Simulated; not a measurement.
# B on Hf(0001): change of the work function

How does B on the fcc site change the work function of Hf(0001) as the layer fills?

Program: an electronic-structure code. Level of theory: plane-wave DFT, PBE, built-in PAW. Results are calculated unless marked as measured.

### 1. Set-up

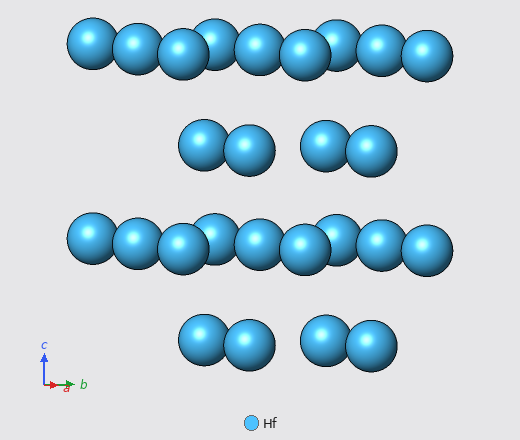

The cell as given, from the side, with the c axis up (hafnium blue). 2×2×1 cells are drawn. Some periodic images of atoms are drawn too.

The cell holds 4 atoms: 4 Hf. Its edges and angles: a = 3.200 Å, b = 3.200 Å, c = 25.594 Å, α = 90.0°, β = 90.0°, γ = 60.0°. Vacuum lies along c.

### 2. The clean slab

The bare slab comes first, as the zero from which every change is counted. The two lowest layers are held at bulk places and the upper ones relax. The dipole correction removes the false field that a one-sided slab makes across the periodic vacuum, so each face gets a flat vacuum level of its own.

File input.yaml:

```yaml
crystal:
  lattice:
    - [3.2, 0.0, 0.0]
    - [1.6, 2.7712812921, 0.0]
    - [0.0, 0.0, 25.5936]
  atoms:
    - { symbol: Hf, position: [0.6666666667, 0.6666666667, 0.3516504126] }
    - { symbol: Hf, position: [0.0, 0.0, 0.4505501375] }
    - { symbol: Hf, position: [0.6666666667, 0.6666666667, 0.5494498625] }
    - { symbol: Hf, position: [0.0, 0.0, 0.6483495874] }
kpoints:
  mp_grid: { grid: [12, 12, 1] }
hamiltonian:
  xc: pbe
scf:
  occupations: { method: fermi_dirac, width: 0.1 }
  convergence: { dr2_threshold: 1.0e-08 }
efield:
  axis: 3
  dipole_correction: true
  ramp_position: 0.97
  ramp_width: 0.06
relax:
  f_tol: 0.02
  max_steps: 60
  constraints: [{ sites: [0, 1] }]
output:
  write_potential: true
  write_density: true
  volumetric_format: npy
```

Command:

```sh
$ dft run input.yaml --threads 4 --pin off --max-ram 16384MiB --backend cpu --events-out ev --progress --plain --runs-dir out
```

Numbers of over 12 decimals in the logs are rounded to 6 here.

Output:

```text
Engine: dft, aarch64-unknown-linux-gnu
Pseudopotentials: kind: paw
Pseudopotential: Hf, paw, valence charge 26, recommended cutoff 420 eV (normal), Hf.paw
Functional definition: PBE
  parameter kappa = 0.804
  parameter beta = 0.066725
  exchange = pbe_x(kappa = kappa, mu = beta*pi^2/3)
  correlation = pbe_c(beta = beta)
Crystal: 4 atoms, lattice volume = 226.967 Å³
Basis set: ecut = 420 eV, 4501 PW (Γ), exchange–correlation on 48×48×360 points (8 copies of the dense FFT grid, shifted against one another)
Bands: 63, of which v1, the nominal top of the filled ones, is band 52 counted from 1 (51 counted from 0)
Symmetry: 6 space group operations
k-points: 19 of 144 (time reversal used)
Non-local potential: Hf, projectors of the file, l = 0: 3, l = 1: 2, l = 2: 2, l = 3: 3
PAW form: soft (Blöchl's): semilocal exchange-correlation on the pseudo side does not see the compensation charge
PAW one-centre angular grid: Hf, 590 points (default); XC on 64 Gauss nodes
Initial density: superposition of atomic densities (neutral atoms: chi_scale 0, normalization atom), corrected by the library's trained network
Initial wavefunctions: pseudopotential atomic-orbital guess
Functional: x = pbe(κ = 0.804, μ = 0.219515), c = pbe(β = 0.066725)
SCF iter   1: F=—  HF=-62883.574226 eV  |F-HF|=—  |Δ(HF+E_count)|=         —  Δρ=6.91e-3  dr2=2.48e0  ethr=1.77e-3  p=0.000 e·Å  D=2.71e-14 V/Å  ΔV_dip=-0.00 eV  dr2_dipole=5.24e-7  V_vac-E_F(+/−)=4.47/4.47 eV  ⟨swp⟩=5.7  Hψ=3956  notcnv=0
efield: sawtooth ramp at fractional position 0.9700 (set: `efield.ramp_position`, or a place that a band, a saddle search or an elastic batch's reference lends), width 0.0600; the density the first Hamiltonian is built on has a dipole p = 0.000 e·Å; the dipole correction subtracts the counter field D = 2.71e-14 V/Å, which shifts the + side's vacuum level by -0.00 eV against the − side's; the planar-averaged density in the ramp window peaks in size at 2.6e-5 e/Å³
preconditioner: auto → LDOS  [metal: Δε(μ)=0.011 eV  Ē_g=17.068 eV  σ=0.100 eV  W_gap=0.03  n_scr=60 (ndim 8)  ℏωp=24.1 eV  f_vac=0.553  D(μ)=6.26/eV (n_scr^D=18)  β→1.0]
SCF iter   2: F=—  HF=-62883.510512 eV  |F-HF|=—  |Δ(HF+E_count)|=   6.37e-2  Δρ=2.12e-3  dr2=5.30e-2  ethr=1.77e-3  p=-0.000 e·Å  D=-3.82e-6 V/Å  ΔV_dip=0.00 eV  dr2_dipole=6.74e-7  V_vac-E_F(+/−)=4.35/4.35 eV  ⟨swp⟩=2.1  Hψ=1531  notcnv=0  defer=7
SCF iter   3: F=—  HF=-62883.507732 eV  |F-HF|=—  |Δ(HF+E_count)|=   2.78e-3  Δρ=1.29e-3  dr2=1.82e-2  ethr=5.10e-5  p=0.000 e·Å  D=2.75e-6 V/Å  ΔV_dip=-0.00 eV  dr2_dipole=1.17e-7  V_vac-E_F(+/−)=4.38/4.38 eV  ⟨swp⟩=2.0  Hψ=2304  notcnv=0  defer=7
SCF iter   4: F=—  HF=-62883.506374 eV  |F-HF|=—  |Δ(HF+E_count)|=   1.36e-3  Δρ=3.13e-4  dr2=1.35e-3  ethr=1.75e-5  p=0.000 e·Å  D=1.63e-6 V/Å  ΔV_dip=-0.00 eV  dr2_dipole=2.59e-8  V_vac-E_F(+/−)=4.37/4.37 eV  ⟨swp⟩=1.8  Hψ=1505  notcnv=0  defer=7
SCF iter   5: F=—  HF=-62883.506585 eV  |F-HF|=—  |Δ(HF+E_count)|=   2.11e-4  Δρ=1.18e-4  dr2=3.29e-5  ethr=1.30e-6  p=0.000 e·Å  D=8.47e-7 V/Å  ΔV_dip=-0.00 eV  dr2_dipole=1.09e-8  V_vac-E_F(+/−)=4.36/4.36 eV  ⟨swp⟩=1.8  Hψ=1734  notcnv=0  defer=7
SCF iter   6: F=—  HF=-62883.506637 eV  |F-HF|=—  |Δ(HF+E_count)|=   5.19e-5  Δρ=4.63e-5  dr2=7.25e-6  ethr=3.16e-8  p=0.000 e·Å  D=5.79e-7 V/Å  ΔV_dip=-0.00 eV  dr2_dipole=1.52e-8  V_vac-E_F(+/−)=4.36/4.36 eV  ⟨swp⟩=2.2  Hψ=2138  notcnv=0  defer=7
SCF iter   7: F=—  HF=-62883.506507 eV  |F-HF|=—  |Δ(HF+E_count)|=   1.30e-4  Δρ=1.59e-5  dr2=7.02e-7  ethr=6.97e-9  p=0.000 e·Å  D=3.08e-7 V/Å  ΔV_dip=-0.00 eV  dr2_dipole=4.33e-9  V_vac-E_F(+/−)=4.36/4.36 eV  ⟨swp⟩=2.1  Hψ=2094  notcnv=0  defer=7
SCF iter   8: F=—  HF=-62883.506508 eV  |F-HF|=—  |Δ(HF+E_count)|=   1.20e-6  Δρ=6.71e-6  dr2=1.23e-7  ethr=6.75e-10  p=0.000 e·Å  D=2.18e-7 V/Å  ΔV_dip=-0.00 eV  dr2_dipole=8.53e-10  V_vac-E_F(+/−)=4.36/4.36 eV  ⟨swp⟩=2.1  Hψ=2101  notcnv=0  defer=7
SCF iter   9: F=—  HF=-62883.506508 eV  |F-HF|=—  |Δ(HF+E_count)|=   2.68e-7  Δρ=2.35e-6  dr2=1.92e-8  ethr=1.18e-10  p=0.000 e·Å  D=1.16e-7 V/Å  ΔV_dip=-0.00 eV  dr2_dipole=6.93e-14  V_vac-E_F(+/−)=4.36/4.36 eV  ⟨swp⟩=2.1  Hψ=2128  notcnv=0  defer=7
SCF iter  10: F=-62883.506508 eV  HF=-62883.506508 eV  |F-HF|=1.14e-8  |Δ(HF+E_count)|=   5.79e-8  Δρ=9.35e-7  dr2=3.60e-9  ethr=9.62e-12  p=0.000 e·Å  D=6.53e-8 V/Å  ΔV_dip=-0.00 eV  dr2_dipole=3.71e-14  V_vac-E_F(+/−)=4.36/4.36 eV  ⟨swp⟩=9.3  Hψ=8899  notcnv=0
SCF 1 converged in 10 iterations: F = -62883.506508 eV  dr2 = 3.60e-9
  greatest PAW one-centre occupation: 0.999 electrons in one spin orbital (limit 2), on the Hf atom at site 0 (counted from 0), in its partial waves of l = 0
relax step   1: F+E_penalty+E_count = -62883.50650814 eV  Δ(F+E_penalty+E_count) = +0.000e0 eV  max|allowed force component| = 8.192e-1 eV/Å  Δτ_max = 0.0000 Å  (10 SCF iters, accepted)
Initial density: handed on by an earlier stage of this run
Initial wavefunctions: those handed on with the density
SCF iter   1: F=—  HF=-62883.670937 eV  |F-HF|=—  |Δ(HF+E_count)|=         —  Δρ=9.48e-3  dr2=3.84e0  ethr=3.10e-3  p=0.000 e·Å  D=6.60e-8 V/Å  ΔV_dip=-0.00 eV  dr2_dipole=9.17e-1  V_vac-E_F(+/−)=4.38/4.38 eV  ⟨swp⟩=4.2  Hψ=2490  notcnv=0  defer=4
efield: sawtooth ramp at fractional position 0.9700 (set: `efield.ramp_position`, or a place that a band, a saddle search or an elastic batch's reference lends), width 0.0600; the density the first Hamiltonian is built on has a dipole p = 0.000 e·Å; the dipole correction subtracts the counter field D = 6.60e-8 V/Å, which shifts the + side's vacuum level by -0.00 eV against the − side's; the planar-averaged density in the ramp window peaks in size at 1.4e-7 e/Å³
preconditioner: auto → LDOS  [metal: Δε(μ)=0.008 eV  Ē_g=17.092 eV  σ=0.100 eV  W_gap=0.02  n_scr=60 (ndim 8)  ℏωp=24.1 eV  f_vac=0.557  D(μ)=5.33/eV (n_scr^D=16)  β→1.0]
SCF iter   2: F=—  HF=-62883.538296 eV  |F-HF|=—  |Δ(HF+E_count)|=   1.33e-1  Δρ=5.98e-3  dr2=4.50e-1  ethr=3.10e-3  p=0.009 e·Å  D=7.20e-3 V/Å  ΔV_dip=-0.18 eV  dr2_dipole=3.63e-2  V_vac-E_F(+/−)=4.18/4.36 eV  ⟨swp⟩=2.5  Hψ=1712  notcnv=0  defer=10
SCF iter   3: F=—  HF=-62883.508561 eV  |F-HF|=—  |Δ(HF+E_count)|=   2.97e-2  Δρ=2.78e-3  dr2=4.73e-2  ethr=4.33e-4  p=0.006 e·Å  D=4.46e-3 V/Å  ΔV_dip=-0.11 eV  dr2_dipole=3.42e-5  V_vac-E_F(+/−)=4.27/4.38 eV  ⟨swp⟩=3.0  Hψ=2355  notcnv=0  defer=10
[...]
SCF iter   7: F=—  HF=-62883.565817 eV  |F-HF|=—  |Δ(HF+E_count)|=   2.18e-6  Δρ=1.74e-5  dr2=7.22e-7  ethr=1.52e-8  p=0.002 e·Å  D=1.44e-3 V/Å  ΔV_dip=-0.04 eV  dr2_dipole=8.37e-8  V_vac-E_F(+/−)=4.34/4.38 eV  ⟨swp⟩=2.1  Hψ=2209  notcnv=0  defer=8
SCF iter   8: F=—  HF=-62883.565680 eV  |F-HF|=—  |Δ(HF+E_count)|=   1.37e-4  Δρ=6.75e-6  dr2=4.18e-7  ethr=6.94e-10  p=0.002 e·Å  D=1.36e-3 V/Å  ΔV_dip=-0.03 eV  dr2_dipole=1.31e-7  V_vac-E_F(+/−)=4.34/4.38 eV  ⟨swp⟩=2.2  Hψ=2159  notcnv=0  defer=8
SCF iter   9: F=—  HF=-62883.565680 eV  |F-HF|=—  |Δ(HF+E_count)|=   1.20e-7  Δρ=2.37e-6  dr2=6.97e-8  ethr=4.02e-10  p=0.002 e·Å  D=1.34e-3 V/Å  ΔV_dip=-0.03 eV  dr2_dipole=2.16e-8  V_vac-E_F(+/−)=4.34/4.38 eV  ⟨swp⟩=2.3  Hψ=1598  notcnv=0  defer=8
SCF iter  10: F=—  HF=-62883.565680 eV  |F-HF|=—  |Δ(HF+E_count)|=   2.58e-8  Δρ=9.36e-7  dr2=2.09e-8  ethr=6.70e-11  p=0.002 e·Å  D=1.33e-3 V/Å  ΔV_dip=-0.03 eV  dr2_dipole=7.64e-9  V_vac-E_F(+/−)=4.34/4.38 eV  ⟨swp⟩=2.1  Hψ=1661  notcnv=0  defer=8
SCF iter  11: F=-62883.565680 eV  HF=-62883.565680 eV  |F-HF|=6.62e-10  |Δ(HF+E_count)|=   3.39e-9  Δρ=3.51e-7  dr2=1.45e-9  ethr=9.62e-12  p=0.002 e·Å  D=1.32e-3 V/Å  ΔV_dip=-0.03 eV  dr2_dipole=2.40e-10  V_vac-E_F(+/−)=4.34/4.38 eV  ⟨swp⟩=9.8  Hψ=9095  notcnv=0
SCF 3 converged in 11 iterations: F = -62883.565680 eV  dr2 = 1.45e-9
relax step   3: F+E_penalty+E_count = -62883.56567999 eV  Δ(F+E_penalty+E_count) = -5.917e-2 eV  max|allowed force component| = 1.717e-1 eV/Å  Δτ_max = 0.0893 Å  (11 SCF iters, accepted)
[...]
relax step   4: F+E_penalty+E_count = -62883.56763627 eV  Δ(F+E_penalty+E_count) = -1.956e-3 eV  max|allowed force component| = 4.706e-2 eV/Å  Δτ_max = 0.0184 Å  (8 SCF iters, accepted)
SCF iter   1: F=—  HF=-62883.568121 eV  |F-HF|=—  |Δ(HF+E_count)|=         —  Δρ=3.45e-4  dr2=2.61e-3  ethr=5.67e-5  p=0.003 e·Å  D=2.04e-3 V/Å  ΔV_dip=-0.05 eV  dr2_dipole=3.65e-5  V_vac-E_F(+/−)=4.33/4.38 eV  ⟨swp⟩=2.0  Hψ=1658  notcnv=0  defer=9
efield: sawtooth ramp at fractional position 0.9700 (set: `efield.ramp_position`, or a place that a band, a saddle search or an elastic batch's reference lends), width 0.0600; the density the first Hamiltonian is built on has a dipole p = 0.003 e·Å; the dipole correction subtracts the counter field D = 2.04e-3 V/Å, which shifts the + side's vacuum level by -0.05 eV against the − side's; the planar-averaged density in the ramp window peaks in size at 1.6e-7 e/Å³
preconditioner: auto → LDOS  [metal: Δε(μ)=0.009 eV  Ē_g=17.042 eV  σ=0.100 eV  W_gap=0.02  n_scr=60 (ndim 8)  ℏωp=24.1 eV  f_vac=0.554  D(μ)=6.18/eV (n_scr^D=18)  β→1.0]
SCF iter   2: F=—  HF=-62883.567979 eV  |F-HF|=—  |Δ(HF+E_count)|=   1.42e-4  Δρ=1.79e-4  dr2=3.66e-4  ethr=2.51e-6  p=0.002 e·Å  D=1.74e-3 V/Å  ΔV_dip=-0.04 eV  dr2_dipole=1.22e-5  V_vac-E_F(+/−)=4.34/4.38 eV  ⟨swp⟩=2.0  Hψ=1515  notcnv=0  defer=9
SCF iter   3: F=—  HF=-62883.567967 eV  |F-HF|=—  |Δ(HF+E_count)|=   1.25e-5  Δρ=8.58e-5  dr2=3.95e-5  ethr=3.52e-7  p=0.002 e·Å  D=1.86e-3 V/Å  ΔV_dip=-0.05 eV  dr2_dipole=3.65e-8  V_vac-E_F(+/−)=4.33/4.38 eV  ⟨swp⟩=2.0  Hψ=2093  notcnv=0  defer=9
SCF iter   4: F=—  HF=-62883.567971 eV  |F-HF|=—  |Δ(HF+E_count)|=   4.31e-6  Δρ=2.41e-5  dr2=7.73e-6  ethr=3.79e-8  p=0.002 e·Å  D=1.84e-3 V/Å  ΔV_dip=-0.05 eV  dr2_dipole=2.66e-6  V_vac-E_F(+/−)=4.33/4.38 eV  ⟨swp⟩=2.0  Hψ=2095  notcnv=0  defer=9
SCF iter   5: F=—  HF=-62883.567835 eV  |F-HF|=—  |Δ(HF+E_count)|=   1.36e-4  Δρ=9.27e-6  dr2=2.80e-7  ethr=7.43e-9  p=0.002 e·Å  D=1.84e-3 V/Å  ΔV_dip=-0.05 eV  dr2_dipole=1.37e-9  V_vac-E_F(+/−)=4.33/4.38 eV  ⟨swp⟩=2.0  Hψ=1657  notcnv=0  defer=9
SCF iter   6: F=—  HF=-62883.567835 eV  |F-HF|=—  |Δ(HF+E_count)|=   7.87e-8  Δρ=3.23e-6  dr2=5.28e-8  ethr=2.69e-10  p=0.002 e·Å  D=1.85e-3 V/Å  ΔV_dip=-0.05 eV  dr2_dipole=4.35e-9  V_vac-E_F(+/−)=4.33/4.38 eV  ⟨swp⟩=2.0  Hψ=2116  notcnv=0  defer=9
SCF iter   7: F=—  HF=-62883.567835 eV  |F-HF|=—  |Δ(HF+E_count)|=   3.57e-8  Δρ=1.30e-6  dr2=1.03e-8  ethr=9.62e-12  p=0.002 e·Å  D=1.86e-3 V/Å  ΔV_dip=-0.05 eV  dr2_dipole=3.94e-10  V_vac-E_F(+/−)=4.33/4.38 eV  ⟨swp⟩=10.3  Hψ=9635  notcnv=0
SCF iter   8: F=-62883.567835 eV  HF=-62883.567835 eV  |F-HF|=5.09e-11  |Δ(HF+E_count)|=   6.89e-9  Δρ=5.25e-7  dr2=1.69e-9  ethr=9.62e-12  p=0.002 e·Å  D=1.86e-3 V/Å  ΔV_dip=-0.05 eV  dr2_dipole=5.32e-10  V_vac-E_F(+/−)=4.33/4.38 eV  ⟨swp⟩=9.7  Hψ=8498  notcnv=0
SCF 5 converged in 8 iterations: F = -62883.567835 eV  dr2 = 1.69e-9
relax step   5: F+E_penalty+E_count = -62883.56783470 eV  Δ(F+E_penalty+E_count) = -1.984e-4 eV  max|allowed force component| = 1.704e-3 eV/Å  Δτ_max = 0.0094 Å  (8 SCF iters, accepted)
NSCF: frozen V_eff on 19 k-points
the band table was solved once a step of the walk had ended and its energy, with any forces and stress, was formed, with the checks that follow a solve (5245 applications of the Hamiltonian). They found nothing against the state; the energy, forces and stress were not computed again (output.eigenvalues in the input reference)
WARN: The output density's exchange-correlation potential varies sharply where the density is thin. Do not read a vacuum level from v_tot or v_xc, or from such a field of the output density. On a cell that repeats whose density bears no net charge and no dipole along the vacuum's axis use v_es (v_loc + v_h of the components); under efield.dipole_correction with no amplitude use v_es + v_field, which holds any externa [...]
SCF converged after 8 iterations
Free energy (F): -62883.567835 eV
Harris-Foulkes:  -62883.567835 eV  (|F-HF|=5.09e-11)
Internal energy: -62883.372085 eV  (E = F + TS)
E sigma→0 (E₀):  -62883.469960 eV
Entropy (-TS):   -0.195750 eV (-48.937 meV/atom)
Fermi energy:    5.322127 eV
Dipole field:    D = 0.001891 V/Å  (p = 0.002372 e·Å, saw-weighted, corrected)
Work function:   Φ+ = 4.3323 eV   Φ− = 4.3807 eV
Levels:          The Fermi level and band energies are counted from a zero that moves with the ramp; work functions are not
--- Per-component energies (eV) ---
  E_band       = -1375.554868
  E_kinetic    = 1692.852933
  E_local      = -198039.683772  (includes V_loc(G=0)·N_el)
  E_nonlocal   = -4977.793772
  E_hartree    = 97660.541322
  E_xc         = -1197.750381
  E_vxc        = -1061.044369  (∫ρ·V_xc dr)
  E_paw        = -27710.418735  (= ΣΔE_a)
  E_vpaw       = 5689.037659  (= ΣTr[D̂ρ^β])
  E_aug_tail   = -0.000005  (compensation charges beyond the density's cutoff)
  E_efield     = 0.000002  (sawtooth field / dipole correction)
  E_vefield    = -0.003193  (∫n·V_field dr)
  E_ewald      = 69688.880323
  E_smearing   = -0.195750  (= −TS)
  E_closure    = -0.000000  (closes the sum)
  Σ components = -62883.567835   (vs F -62883.567835, Δ=0.00e0)
--- Forces (eV/Å), atoms counted from 1 ---
  atom   1  Hf    -0.00000000     0.00000000     0.66028476
  atom   2  Hf     0.00000000    -0.00000000    -0.65727949
  atom   3  Hf    -0.00000000     0.00000000    -0.00130238
  atom   4  Hf     0.00000000    -0.00000000    -0.00170409
  max |Σ_I F_I| component: 1.19e-6 eV/Å
--- Band table (eV; the first three rows and the last of 19) ---
  k-point 0: bands = [... 48 lower, 5.0697, 5.3423, 5.7534, 6.0479, 6.3967, 6.3967, 6.4979, 6.4979, ... 7 higher]
  k-point 1: bands = [... 48 lower, 4.9871, 5.2870, 5.5948, 5.9285, 6.2135, 6.2357, 6.5548, 6.5574, ... 7 higher]
  k-point 2: bands = [... 48 lower, 4.6880, 4.9972, 5.1933, 5.5914, 5.7265, 5.9912, 6.3752, 6.6642, ... 7 higher]
  k-point 18: bands = [... 48 lower, 4.0352, 4.2042, 4.2896, 5.2805, 5.3081, 5.4817, 5.5196, 5.7372, ... 7 higher]
--- Relaxed structure (5 steps of the walk, 4 accepted, 0 SCFs on fresh bases) ---
  F+E_penalty+E_count = -62883.56783470 eV   max|allowed force component| = 1.704e-3 eV/Å
  atoms:
    - { symbol: Hf, position: [0.666667, 0.666667, 0.3516504126] }
    - { symbol: Hf, position: [0.0, 0.0, 0.4505501375] }
    - { symbol: Hf, position: [0.666667, 0.666667, 0.553686] }
    - { symbol: Hf, position: [0, 0, 0.646654] }
```

Run time: 34 s. Hardware: 4 threads of Arm Neoverse V1, shared host; peak memory 0.82 GiB.

Step by step:

| step | energy less that of the first step (eV) | largest force component (eV/Å) |
| --- | --- | --- |
| 1 | 0.0000 | 0.8192 |
| 2 | 0.0064 | 1.1135 |
| 3 | -0.0592 | 0.1717 |
| 4 | -0.0611 | 0.0471 |
| 5 | -0.0613 | 0.0017 |

Relaxation step 2 was tried and not accepted.

Forces are held to the 6 operations that the run works with; a distortion that breaks them can't arise in this run.

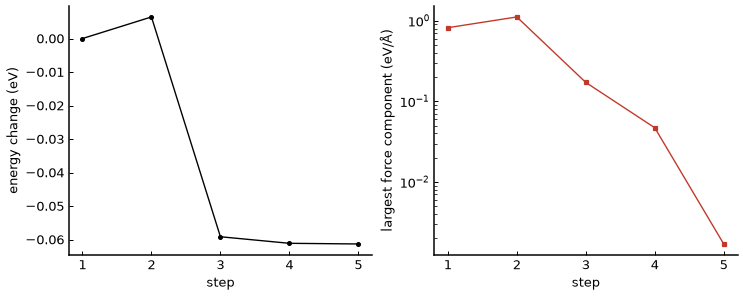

Energy and largest force along the relaxation.

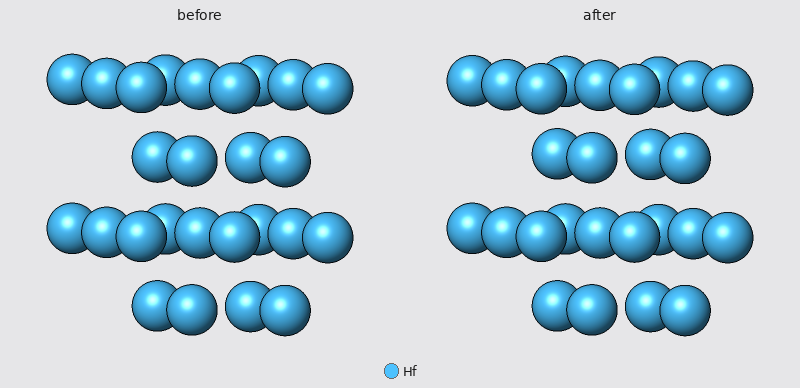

Before and after, at one scale.

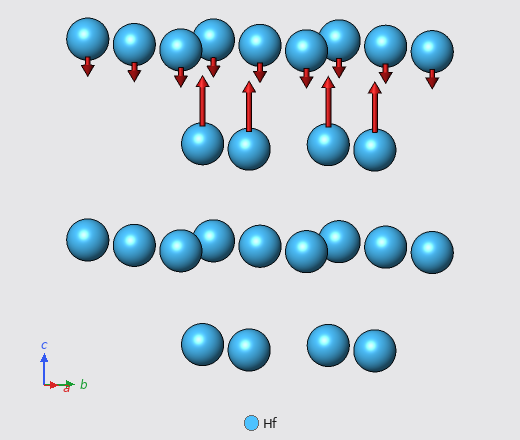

Displacements in the relaxation, exaggerated; the longest in the cell stands for 0.11 Å. 2×2×1 cells are drawn. Some periodic images of atoms are drawn too.

The atoms that moved most (Å):

| atom | dx | dy | dz | length |
| --- | --- | --- | --- | --- |
| Hf3 | 0.000 | 0.000 | 0.108 | 0.108 |
| Hf4 | 0.000 | 0.000 | -0.043 | 0.043 |

Numbers from this step:

* energy at zero smearing: -62883.4700 eV
* work function, upper face: 4.332 eV
* work function, lower face: 4.381 eV
* dipole along the normal: 0.002372 e·Å
* step between the vacuum levels: -0.04841 eV

Running mean over 2.5312 Å of the planar mean; the ramp of the sawtooth is left out. The electron's electrostatic potential energy less the Fermi level by z:

| z (Å) | electron's electrostatic potential energy less the Fermi level (eV) |
| --- | --- |
| 3 | 4.38 |
| 4 | 4.38 |
| 5 | 4.35 |
| 6 | 4.13 |
| 7 | 2.31 |
| 8 | -4.04 |
| 9 | -7.41 |
| 10 | -7.30 |
| 11 | -7.26 |
| 12 | -7.07 |
| 13 | -6.68 |
| 14 | -7.23 |
| 15 | -8.07 |
| 16 | -7.96 |
| 17 | -6.75 |
| 18 | -0.937 |
| 19 | 3.51 |
| 20 | 4.24 |
| 21 | 4.32 |
| 22 | 4.33 |

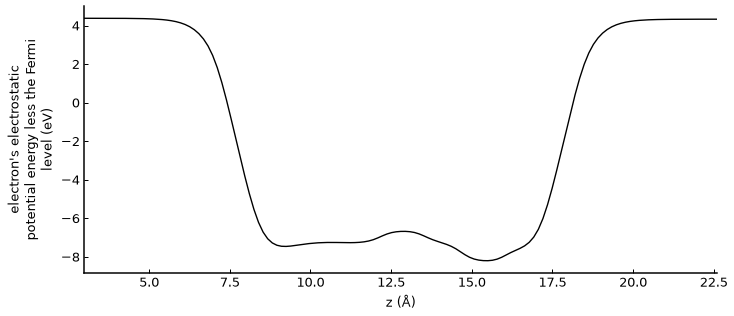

Electron's electrostatic potential energy less the Fermi level against z.

The relaxation took 5 steps and lowered the energy by 0.061 eV; the largest force on the free atoms ends at 0.0017 eV/Å.

The work function of the upper face is 4.33 eV.

(Part 1 of 4 ends here.)

[Logs are printed without paths, hosts, clocks, repeated set-up lines and the standing remarks that a program may print on its own settings, such as how far it seeks lower states.]

[Hosts, paths, dates, database ids (printed as entryN), source tags and the programs' standing remarks are cut or masked in the printed files.]

[Maps of the electrostatic potential energy from the program leave out the sawtooth potential of an applied field or a dipole correction, so their vacuum need not be flat; planar profiles and work functions include it.]
